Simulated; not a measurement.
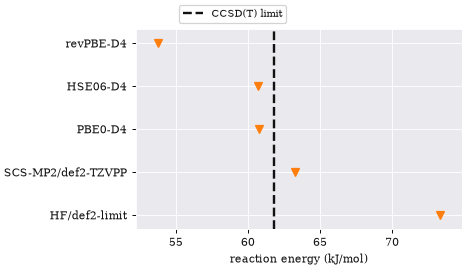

Electronic reaction energy of C₃H₈AlCl (C[CH](C)[AlH][Cl]) + SiNH₂Cl (N[Si]Cl) [singlet] → C₃H₁₀AlN (C[CH](C)[AlH][NH2]) + SiCl₂ (Cl[Si]Cl) [singlet] (SMILES in brackets) at several levels (functionals in def2-TZVPP unless a basis is named), isolated molecules at PBE0-D4 triple-zeta geometries, minima by their frequencies, no zero-point or thermal terms. The line is frozen-core CCSD(T) at the basis limit (MP2 extrapolated from triple and quadruple zeta, plus CCSD(T) less MP2 in a smaller set). The distance of SCS-MP2/def2-TZVPP to the limit includes basis error.

### Which level comes closest to the line (CCSD(T) limit), and which misses most?

Closest PBE0-D4 (60.8 kJ/mol), against 61.8 kJ/mol; farthest HF/def2-limit (73.3 kJ/mol).

### Give the values.

```
             level  kJ/mol  less CCSD(T) limit
         revPBE-D4    53.8                −8.0
          HSE06-D4    60.7                −1.1
           PBE0-D4    60.8                −1.0
SCS-MP2/def2-TZVPP    63.2                 1.5
     HF/def2-limit    73.3                11.5
     CCSD(T) limit    61.8                 0.0
```

Note: one conformer of each flexible molecule.
